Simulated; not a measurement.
# From LDA to G0W0: CsH (rocksalt (001) film, 5 layers), part 2 of 2

Aim: the quasiparticle gap of CsH (rocksalt (001) film, 5 layers), starting from LDA.

LDA, then G0W0 on it, plane waves, PAW. Known limits of the many-body steps: not at the basis limit; coarse mesh for a sheet; no spin-orbit coupling.

So far. Step 3 (Bands along the symmetry lines): The gap is direct, at (0.500, 0.000, 0.000).

**4. The quasiparticle correction**

G0W0 replaces the xc potential by the self-energy, built once from these orbitals. Only a window of levels is corrected, while the sums run over the empty bands that the input names. This step takes PAW set soft_1 files.

This step: G0W0 on LDA, plane waves, PAW; PAW set soft_1.

input.yaml

```yaml
crystal:
  lattice:
    - [4.5085128368, 0.0, 0.0]
    - [0.0, 4.5085128368, 0.0]
    - [0.0, 0.0, 47.4]
  atoms:
    - { symbol: Cs, position: [0.0, 0.0, 0.3723029353] }
    - { symbol: H, position: [0.5, 0.5, 0.3735165359] }
    - { symbol: Cs, position: [0.5, 0.5, 0.4362594546] }
    - { symbol: H, position: [0.0, 0.0, 0.4354435434] }
    - { symbol: Cs, position: [0.0, 0.0, 0.5] }
    - { symbol: H, position: [0.5, 0.5, 0.5] }
    - { symbol: Cs, position: [0.5, 0.5, 0.5637405454] }
    - { symbol: H, position: [0.0, 0.0, 0.5645564566] }
    - { symbol: Cs, position: [0.0, 0.0, 0.6276970647] }
    - { symbol: H, position: [0.5, 0.5, 0.6264834641] }
  periodic: [true, true, false]
kpoints:
  mp_grid: { grid: [4, 4, 1] }
hamiltonian:
  xc: lda
  pseudopotentials: { kind: paw, paw: { folder: soft_1 }, xc_functional: pbe }
scf:
  occupations: { method: fixed }
  convergence: { dr2_threshold: 1.0e-10 }
gw:
  n_empty_bands: 1146
  ecut_chi: 65.0
  qp_bands: [v3, c3]
  qp_kpoints: band_edges
  screening: { model: contour_deformation }
```

The run is started by

```bash
> dft run input.yaml --threads 2 --pin off --max-ram 92160MiB --backend cuda --events-out ev --progress --plain --runs-dir out --devices 1 --max-vram 13GiB
```

Numbers of over 12 decimals in the logs are rounded to 6 here.

Output:

```text
GPUs: using 1 of 1 available (devices: 1).
[...]
GPU FFT provider: cuFFT
GPU libraries: cuBLAS 13.8.2, cuFFT 12.4.0, cuSOLVER 12.3.4
Crystal: 10 atoms, lattice volume = 963.485 Å³
Basis set: ecut = 420 eV, 18927 PW (Γ)
Bands: 35, of which v1, the nominal top of the filled ones, is band 25 counted from 1 (24 counted from 0)
Symmetry: 16 space group operations
[...]
k-points: 6 of 16
[...]
GPU buffer pool allocated for 327680 grid points (all kernels)
[...]
SCF iter   1: F=—  HF=-27608.922305 eV  |F-HF|=—  |Δ(HF+E_count)|=         —  Δρ=2.44e-2  dr2=1.10e1  ethr=3.10e-3  ⟨swp⟩=9.3  Hψ=1207  notcnv=0  defer=45
[...]
SCF iter  10: F=-27604.672784 eV  HF=-27604.672784 eV  |F-HF|=8.73e-11  |Δ(HF+E_count)|=  6.88e-10  Δρ=9.56e-8  dr2=7.16e-11  ethr=1.00e-12  ⟨swp⟩=32.0  Hψ=2156  notcnv=0
SCF 1 converged in 10 iterations: F = -27604.672784 eV  dr2 = 7.16e-11
[...]
the band table was solved once the SCF had ended and its energy, with any forces and stress, was formed, with the checks that follow a solve (1218 applications of the Hamiltonian). They found nothing against the state; the energy, forces and stress were not computed again (output.eigenvalues in the input reference)
[...]
G₀W₀ screening: q 1/6
[... further progress lines ...]
SCF converged after 10 iterations
Free energy (F): -27604.672784 eV
[...]
Internal energy: -27604.672784 eV  (E = F + TS)
E sigma→0 (E₀):  -27604.672784 eV
Fermi energy:    -3.314847 eV
[...]
--- Band table (eV; the first three rows and the last of 6) ---
  k-point 0: bands = [... 21 lower, -4.7762, -4.6604, -4.4155, -4.3958, -0.7327 (-0.7340°), -0.7322 (-0.7336°), -0.6273 (-0.6273°), -0.2613 (-0.2613°), ... 6 higher]
  k-point 1: bands = [... 21 lower, -4.2569, -4.2551, -3.9761, -3.9163, -0.6938 (-0.6939°), -0.6289 (-0.6290°), -0.4688 (-0.4688°), -0.1983 (-0.1991°), ... 6 higher]
  k-point 2: bands = [... 21 lower, -3.8733, -3.6052, -3.4792, -3.3148, -1.3586, -1.3290, -0.8779, -0.8335, ... 6 higher]
  k-point 5: bands = [... 21 lower, -4.6176, -4.3301, -4.2163, -4.0597, -0.4300, -0.4300, -0.0104, -0.0104, ... 6 higher]
  ° read free of the cell's end (the report's vacuum.weakly_bound_levels)
--- G₀W₀: contour deformation, 6 samples at zero and on the imaginary axis and 1 off it, 16 q-points, 1146 empty bands' worth ---
  eigenvalues of the whole cell's RPA ε∞ on this k-mesh (on a slab, of 1 + 4πα/V) = 1.2249, 1.7317, 1.7317; static W/v taken at q = 0 is 0.659125
  gw.qp_kpoints: band_edges: 6 of 6 stored k-points solved, in 2 passes; an edge of the gap read off the rows below is read off those points alone
  `?` marks the rows in doubt; gw_qp.tsv's column doubts and the gw_qp event give each row's grounds
    ik  band        ε_KS         Σx   Σc(E_QP)       V_xc       Z   E_QP_lin       E_QP  E_QP is
     0    23     -4.6604   -13.0600     2.3182    -9.5208  0.7191    -5.9690    -5.8812  root
     0    24     -4.4155   -13.0175     2.1965    -9.5831  0.7210    -5.7467    -5.6533  root
     0    25     -4.3958   -12.9528     2.0972    -9.6459  0.7236    -5.6957    -5.6056  root
     0    26     -0.7327    -1.2520    -1.4017    -3.1776  0.8744    -0.2025    -0.2087  root
     0    27     -0.7322    -1.2616    -1.4009    -3.1867  0.8738    -0.2019    -0.2081  root
     0    28     -0.6273    -3.3479    -3.3665    -7.8095  0.8063     0.5080     0.4677  root
     1    23     -4.2551   -13.3825     2.1571    -9.9977  0.7309    -5.5562    -5.4828  root
     1    24     -3.9761   -13.2741     2.0346    -9.9893  0.7320    -5.3049    -5.2262  root
     1    25     -3.9163   -13.1987     1.9183   -10.0608  0.7364    -5.2080    -5.1359  root
     1    26     -0.6938    -2.8274    -2.4745    -6.2057  0.8324     0.2334     0.2101  root
     1    27     -0.6289    -2.7431    -2.2656    -5.8497  0.8350     0.2315     0.2120  root
     1    28     -0.4688    -3.8023    -3.2086    -8.0617  0.8075     0.6194     0.5821  root
     2    23     -3.6052   -14.0430     1.9280   -10.8969  0.7489    -4.8778    -4.8233  root
     2    24     -3.4792   -13.6523     1.9365   -10.4403  0.7371    -4.8312    -4.7546  root
     2    25     -3.3148   -13.8880     1.9149   -10.7146  0.7428    -4.6382    -4.5732  root
     2    26     -1.3586    -3.7002    -3.0628    -7.8047  0.8173    -0.2867    -0.3169  root
     2    27     -1.3290    -3.6914    -3.0331    -7.7496  0.8170    -0.2749    -0.3038  root
     2    28     -0.8779    -3.6236    -3.0311    -7.7144  0.8145     0.2177     0.1818  root
     3    23     -4.0853   -13.5551     1.9989   -10.3356  0.7393    -5.3730    -5.3059  root
     3    24     -3.8853   -13.4157     2.0676   -10.0788  0.7307    -5.2361    -5.1546  root
     3    25     -3.7733   -13.4954     1.9906   -10.2549  0.7357    -5.0962    -5.0230  root
     3    26     -0.4154    -2.9170    -2.6035    -6.4700  0.8296     0.5609     0.5341  root
     3    27     -0.3674    -3.1326    -2.6640    -6.7530  0.8258     0.6162     0.5891  root
     3    28     -0.1200    -2.9208    -2.5983    -6.4685  0.8266     0.8588     0.8294  root
     4    23     -3.9947   -13.6220     2.0258   -10.3669  0.7416    -5.2858    -5.2240  root
     4    24     -3.8717   -13.2238     2.0635    -9.8859  0.7267    -5.2344    -5.1461  root
     4    25     -3.7166   -13.4479     2.0069   -10.1830  0.7343    -5.0486    -4.9745  root
     4    26     -0.5736    -3.9987    -3.2175    -8.3060  0.8091     0.5553     0.5161  root
     4    27     -0.5349    -3.9314    -3.1741    -8.1787  0.8100     0.5761     0.5383  root
     4    28     -0.2575    -3.8725    -3.2770    -8.2673  0.8048     0.9057     0.8603  root
     5    23     -4.3301   -13.3864     2.1596    -9.9877  0.7332    -5.6403    -5.5692  root
     5    24     -4.2163   -12.9408     2.2226    -9.4515  0.7147    -5.5871    -5.4830  root ?
     5    25     -4.0597   -13.2096     2.1455    -9.8074  0.7245    -5.4027    -5.3163  root
     5    26     -0.4300    -3.5820    -3.3666    -8.0703  0.8058     0.7347     0.6917  root
     5    27     -0.4300    -3.5820    -3.3666    -8.0703  0.8058     0.7347     0.6917  root
     5    28     -0.0104    -3.7703    -3.3077    -8.2309  0.8018     1.1960     1.1425  root
```

Elapsed: 69 s, on 1 × NVIDIA H100 80GB HBM3 (shared by 6 runs) with 2 threads of AMD EPYC 7R13 (Zen 3), shared host; peak memory 5.6 GiB; 1.9 min of CPU time.

Numbers from this step:

```
bands summed                                 : 1171
plane waves in the screening matrix          : 1103
q-points in the mesh                         : 16
G0W0 gap on the mesh                         : 4.256 eV
k of the valence top                         : 0, -0.5, 0
k of the conduction bottom                   : 0, -0.5, 0
starting gap on the mesh                     : 1.956 eV
Z at the valence top                         : 0.7428
Z at the conduction bottom                   : 0.8173
least direct G0W0 gap on the computed points : 4.256 eV
```

The gap on the mesh goes from 1.96 eV to 4.26 eV, a correction of +2.30 eV. Between the two edge states, bare exchange in place of the xc potential would open the gap by 7.28 eV, and correlation takes back 4.98 eV.

Limits: finite bands, cutoff and mesh; coarse mesh for a sheet; no spin-orbit coupling. v1 is the top filled band, c1 the lowest empty one. The levels before and after the correction (eV, zero at the valence-band top of each column):

|  | conduction bottom | valence top |
| --- | --- | --- |
| Kohn-Sham | 1.96 | 0.00 |
| G0W0 | 4.26 | 0.00 |

|  | level | occupation | energy (eV) |
| --- | --- | --- | --- |
| Kohn-Sham | (0 -0.5 0) v3 | 2 | -0.290 |
| Kohn-Sham | (0 -0.5 0) v2 | 2 | -0.164 |
| Kohn-Sham | (0 -0.5 0) v1 | 2 | 0.000 |
| Kohn-Sham | (0 -0.5 0) c1 | 0 | 1.956 |
| Kohn-Sham | (0 -0.5 0) c2 | 0 | 1.986 |
| Kohn-Sham | (0 -0.5 0) c3 | 0 | 2.437 |
| G0W0 | (0 -0.5 0) v3 | 2 | -0.250 |
| G0W0 | (0 -0.5 0) v2 | 2 | -0.181 |
| G0W0 | (0 -0.5 0) v1 | 2 | 0.000 |
| G0W0 | (0 -0.5 0) c1 | 0 | 4.256 |
| G0W0 | (0 -0.5 0) c2 | 0 | 4.269 |
| G0W0 | (0 -0.5 0) c3 | 0 | 4.755 |

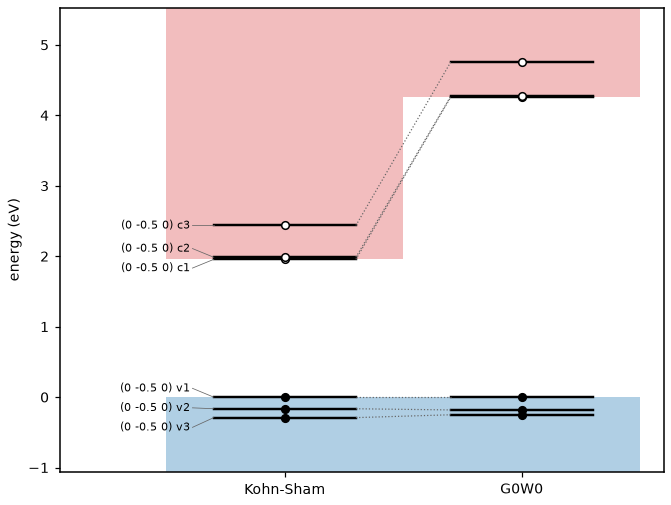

Levels before and after the correction. Shaded: valence and conduction bands. Filled marks are occupied levels, open marks empty ones.

How the two edges are built up, in eV (the quasiparticle level is the starting level plus Σx plus Σc less Vxc):

| run | edge | start | Σx | Σc | Vxc | Z | QP |
| --- | --- | --- | --- | --- | --- | --- | --- |
| G0W0 | valence top | -3.31 | -13.89 | 1.91 | -10.71 | 0.74 | -4.57 |
| G0W0 | conduction bottom | -1.36 | -3.70 | -3.06 | -7.80 | 0.82 | -0.32 |

**5. Spin-orbit coupling**

The many-body steps leave out spin-orbit coupling, so its effect is taken from a two-component run, with twice the bands.

This step: DFT, LDA with spin-orbit coupling, plane waves, PAW; PAW set soft_1.

input.yaml: that of step 4 with these lines changed.

```diff
@@ -19,13 +19,17 @@
   mp_grid: { grid: [4, 4, 1] }
+  band_path:
+    path: [[0.0, 0.0, 0.0], [0.5, 0.0, 0.0], [0.5, 0.5, 0.0], [0.0, 0.5, 0.0]]
+    npoints: 1
 hamiltonian:
   xc: lda
-  pseudopotentials: { kind: paw, paw: { folder: soft_1 }, xc_functional: pbe }
+  pseudopotentials: { kind: paw_fr, paw: { folder: soft_1 }, xc_functional: pbe }
 scf:
   occupations: { method: fixed }
-  convergence: { dr2_threshold: 1.0e-10 }
-gw:
-  n_empty_bands: 1146
-  ecut_chi: 65.0
-  qp_bands: [v3, c3]
-  qp_kpoints: band_edges
-  screening: { model: contour_deformation }
+  n_extra_bands: 14
+magnetization:
+  noncollinear: true
+  spin_orbit: true
+output:
+  eigenvalues: true
+  forces: true
+  stress: true
```

Output:

```text
[...]
GPUs: using 1 of 1 available (devices: 1).
[...]
non-collinear run that drives no moment, with spin-orbit: no starting moment large enough to seed its density (crystal.atoms[].spin), no starting occupations that ask for one, no magnetisation constraint and no magnetic field, so the semilocal B_xc is pinned to zero
[...]
GPU FFT provider: cuFFT
GPU libraries: cuBLAS 13.8.2, cuFFT 12.4.0, cuSOLVER 12.3.4
Crystal: 10 atoms, lattice volume = 963.485 Å³
Basis set: ecut = 420 eV, 18927 PW (Γ)
Bands: 64, of which v1, the nominal top of the filled ones, is band 50 counted from 1 (49 counted from 0)
Symmetry: 16 space group operations + 16 with time reversal
[...]
k-points: 6 of 16
Projection manifold: j_resolved (fully-relativistic pseudo-atomic orbitals)
[...]
GPU buffer pool allocated for 327680 grid points (all kernels)
[...]
SCF iter   1: F=—  HF=-27629.465611 eV  |F-HF|=—  |Δ(HF+E_count)|=         —  Δρ=2.45e-2  dr2=1.11e1  dr2_m=0.00e0 (ungated)  ethr=3.10e-3  |M|=0.00e0 ∫|m|=0.00e0 μB  |m|>n=0.0e0 m-floor=0.0e0 τ_xc=0.0e0  β_m=0.30  ⟨swp⟩=9.8  Hψ=1068  notcnv=0  defer=58
[...]
spin=Noncollinear: Resta preconditioning applied to the charge; magnetization (m_x, m_y, m_z) channels mix plain (no charge-response kernel on spin).
[...]
site 9: m = (+0.0000, +0.0000, +0.0000) μB, |m| = 0.0000 μB  (R = 1.23 Å)
Free energy (F): -27625.191550 eV
[...]
Internal energy: -27625.191550 eV  (E = F + TS)
E sigma→0 (E₀):  -27625.191550 eV
Fermi energy:    -3.315654 eV
[...]
--- Forces (eV/Å), atoms counted from 1 ---
  atom   1  Cs     0.00000000     0.00000000    -0.00113972
  atom   2  H      0.00000000     0.00000000    -0.00101503
  atom   3  Cs     0.00000000     0.00000000    -0.00142506
  atom   4  H      0.00000000     0.00000000    -0.00077358
  atom   5  Cs     0.00000000     0.00000000     0.00000000
  atom   6  H      0.00000000    -0.00000000     0.00000000
  atom   7  Cs     0.00000000     0.00000000     0.00142506
  atom   8  H      0.00000000     0.00000000     0.00077358
  atom   9  Cs     0.00000000     0.00000000     0.00113972
  atom  10  H      0.00000000     0.00000000     0.00101503
  max |Σ_I F_I| component: 4.34e-19 eV/Å
--- 2D stress c σ (N/m, compression-positive) ---
       -2.236770       0.000000       0.000000
        0.000000      -2.236770       0.000000
        0.000000       0.000000       0.000000
  P = ½ c Tr σ = -2.2368 N/m
--- Band table (eV; the first three rows and the last of 6) ---
  k-point 0: bands = [... 46 lower, -4.4168, -4.4168, -4.3959, -4.3959, -0.7356 (-0.7369°), -0.7356 (-0.7369°), -0.7350 (-0.7363°), -0.7350 (-0.7363°), ... 10 higher]
  k-point 1: bands = [... 46 lower, -3.9775, -3.9775, -3.9164, -3.9164, -0.6971 (-0.6972°), -0.6971 (-0.6972°), -0.6296 (-0.6298°), -0.6296 (-0.6298°), ... 10 higher]
  k-point 2: bands = [... 46 lower, -3.4807, -3.4807, -3.3157, -3.3157, -1.3589, -1.3589, -1.3294, -1.3294, ... 10 higher]
  k-point 5: bands = [... 46 lower, -4.2191, -4.2191, -4.0627, -4.0627, -0.4356, -0.4356, -0.4281, -0.4281, ... 10 higher]
  ° read free of the cell's end (the report's vacuum.weakly_bound_levels)
[key lines of the parts left out:]
SCF converged after 9 iterations
Magnetization: |M| = 0.0000 μB,  M = (+0.0000, +0.0000, +0.0000) μB
```

It took 9.5 s on 1 × NVIDIA H100 80GB HBM3 (shared by 6 runs) with 2 threads; peak memory 1.2 GiB.

Numbers from this step:

- gap: 1.957 eV
- valence top at: X
- conduction bottom at: X
- least direct gap: 1.957 eV
- cell height: 47.40 Å
- thickness between outer atoms: 12.11 Å
- ionisation potential (top face): 3.315 eV
- electron affinity (top face): 1.359 eV

The gap is that of LDA.

With spin-orbit coupling the LDA gap goes from 1.956 eV to 1.957 eV, a change of +0.001 eV, read at the same corners and edge points and on the mesh. Added to the G0W0 gap, 4.256 eV, it gives 4.257 eV.

**6. Outcome**

| Item | Value |
| --- | --- |
| LDA gap | 1.96 eV, direct |
| G0W0 gap on the mesh | 4.26 eV, from k = (0.000, -0.500, 0.000) to k = (0.000, -0.500, 0.000) |
| with the spin-orbit change | 4.26 eV |
| GW settings | 4×4×1 mesh, 1146 empty bands, screening to 65 eV, PAW set soft_1 files |
| known limits | not at the basis limit; coarse mesh for a sheet |

**Reading.** G0W0 changes the gap by +2.30 eV, from 1.96 eV to 4.26 eV on the mesh: the valence edge shifts by −1.26 eV and the conduction edge by +1.04 eV on the run's own scale; in a sheet such absolute shifts are far from their band limit. Z is 0.74 and 0.82 at the edges, as usual for well-defined quasiparticles. The GW step took 69 s, about 6.2 times the 11 s of the LDA step. The run is at finite bands, cutoff and mesh; with a second rung (497 bands and 36 eV gave 4.13 eV, 1171 bands and 65 eV 4.26 eV), a line in one over the bands estimates the limit at 4.35 eV on this mesh. In a film the band edges may be surface states, so its gap need not approach the bulk's. At these cutoffs the gaps of films stand short of the band limit, often by tenths of an eV, while the trend with thickness is less touched. The mesh in the plane is coarse for a sheet; gap and any exciton binding can still move on denser ones.

[Paths, hosts, dates, memory and timing lines, banners, echoed tables and standing remarks are left out of the program output.]

[Logs are printed without paths, hosts, clocks, repeated set-up lines and the standing remarks that a program may print on its own settings, such as how far it seeks lower states.]

[Runs of the session that timed out or met a known fault of the program may be left out.]

[Cells called generated may have been cut or substituted from an entry of the Crystallography Open Database or the Materials Project.]

[Hosts, paths, dates, database ids (printed as entryN), source tags and the programs' standing remarks are cut or masked in the printed files.]
